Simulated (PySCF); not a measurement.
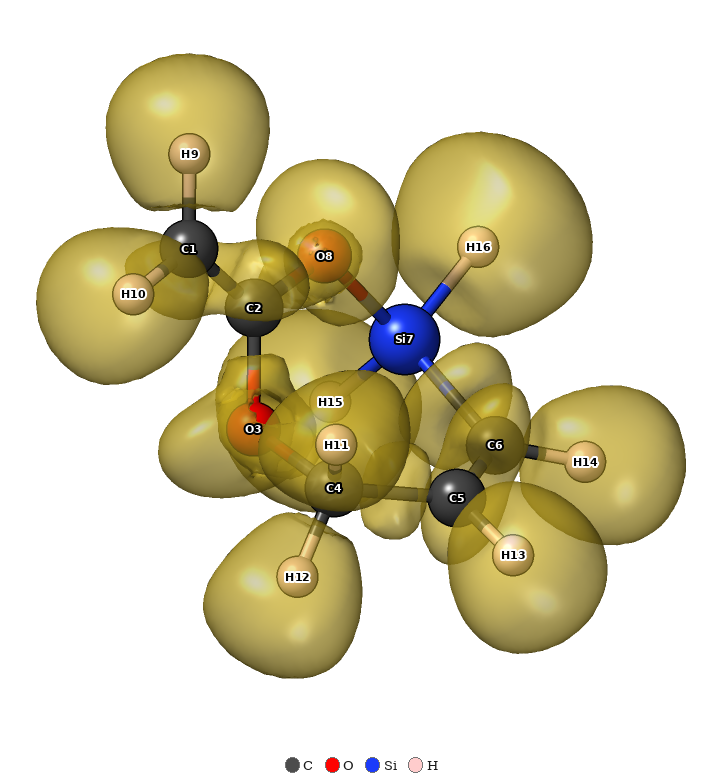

The picture shows: C₅H₈O₂Si. Isosurface of the ELF at 0.75 (yellow), seen at an oblique angle. Core shells and regions of very low density are left out.

Geometry: GFN2-xTB.

Level of theory: PBE0/pcSseg-1, SCF density, gas phase, non-relativistic (PySCF 2.14.0).

The calculation's input:

```
{"job": {"kind": "nmr", "xc": "PBE0", "basis": "pcSseg-1"}, "charge": 0, "multiplicity": 1}
C      2.560855    -0.284257     0.177607
C      1.278915    -0.522411    -0.052139
O      0.568945     0.117382    -1.041048
C     -0.022496     1.351374    -0.670548
C     -1.354598     1.221871     0.009920
C     -1.895664     0.077193     0.404065
Si    -1.040314    -1.599325     0.280403
O      0.563557    -1.423504     0.631262
H      3.090233    -0.829681     0.933829
H      3.095735     0.442936    -0.402452
H      0.665942     1.925997    -0.033212
H     -0.152477     1.904734    -1.608656
H     -1.859683     2.172552     0.139924
H     -2.877760     0.112012     0.854474
H     -1.229094    -2.202633    -1.037549
H     -1.399695    -2.455297     1.402711
```

Command:

```sh
OMP_NUM_THREADS=1 python probes_run.py task.json out
```

**Identify the bonds, lone pairs and shells in this picture.**

The surface consists of three regions between bonded C–C atoms (shared pairs), one region between bonded C–Si atoms (shared pairs), eight regions around hydrogen nuclei and two regions on O in which the atom's valence shell and bonds are merged.

Values along some short contacts:
C–C (1.32 Å): the ELF peaks at about 0.90 between the atoms; a multiple bond. C–O (1.34 Å): the ELF peaks at about 0.90 between the atoms: a shared but strongly polarised pair.

Time and hardware: the PBE0/pcSseg-1 NMR shielding run behind this (16 atoms in its input) took 61 s on one thread of Arm Neoverse N1, with a peak memory of 0.83 GiB. The host was shared with other jobs.
